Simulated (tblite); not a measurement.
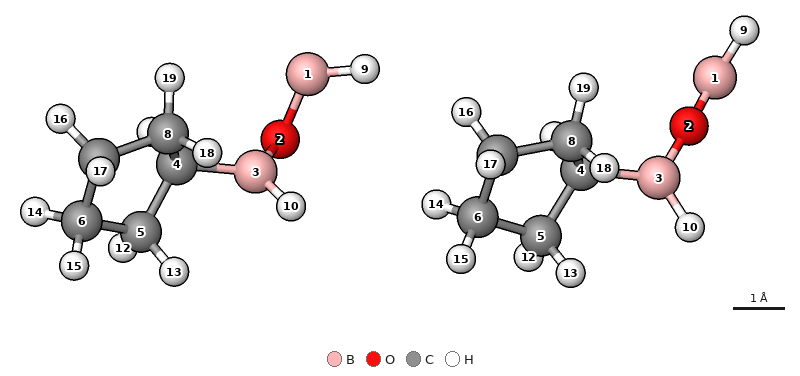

Two geometries of C₅H₁₁B₂O (multiplicity 2), drawn at one scale. One is the start of a relaxation, the other its converged end. Style: ball-and-stick. Shown from a free direction.

Theory: GFN2-xTB geometry optimisation, gas phase in tblite. 

> Which of the two is the end point?

The right one is the relaxed one. The energy falls by 46.7 kcal/mol in 70 geometry steps. The largest move after the best rigid fit is that of an H atom, 0.93 Å. By element the largest moves are H 0.93 Å, O 0.75 Å, B 0.42 Å, C 0.19 Å. Some distances before and after: B–O 1.473 → 1.256 Å, B–O 1.461 → 1.324 Å, C–H 1.117 → 1.089 Å, B–H 1.181 → 1.165 Å. Bond angles that change, for instance: B–O–B 105.0° → 175.6°, O–B–H 120.8° → 131.3°, C–C–C 104.5° → 101.1°. Groups turn about B–C by about 30°.

The GFN2-xTB geometry optimisation behind this (19 atoms in its input) needed 0.48 s (wall time) on one thread of Arm Neoverse V1, with a peak memory of 0.17 GiB. The host was shared, so the time is rough.
